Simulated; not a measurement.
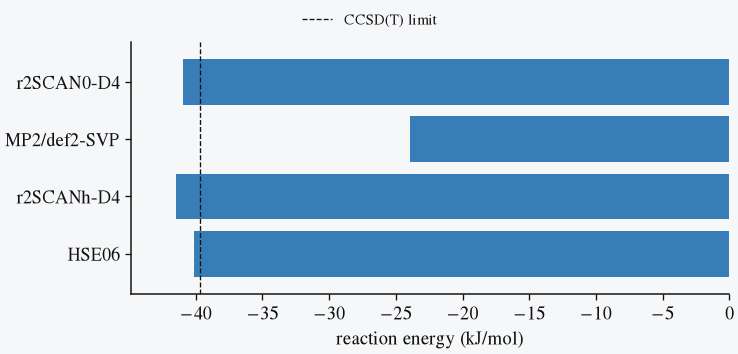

Electronic reaction energy of C₇H₇F (Cc1ccc(F)cc1) + AlNH₃Cl ([NH2][AlH][Cl]) → CH₅AlClN ([CH3][Al]([NH2])[Cl]) + C₆H₅F (Fc1ccccc1) (SMILES in brackets) at several levels (functionals in def2-TZVPP unless a basis is named), isolated molecules at PBE0-D4 triple-zeta geometries, minima by their frequencies, no zero-point or thermal terms. The line is frozen-core CCSD(T) at the basis limit (MP2 extrapolated from triple and quadruple zeta, plus CCSD(T) less MP2 in a smaller set). No dispersion term is added to HSE06. The distance of MP2/def2-SVP to the limit includes basis error.

### Which level comes closest to the line (CCSD(T) limit), and which misses most?

Closest HSE06 (−40.1 kJ/mol), against −39.7 kJ/mol; farthest MP2/def2-SVP (−23.9 kJ/mol).

### Give the values.

| level | kJ/mol | less CCSD(T) limit |
| --- | --- | --- |
| r2SCAN0-D4 | −41.0 | −1.3 |
| MP2/def2-SVP | −23.9 | 15.8 |
| r2SCANh-D4 | −41.5 | −1.8 |
| HSE06 | −40.1 | −0.4 |
| CCSD(T) limit | −39.7 | 0.0 |
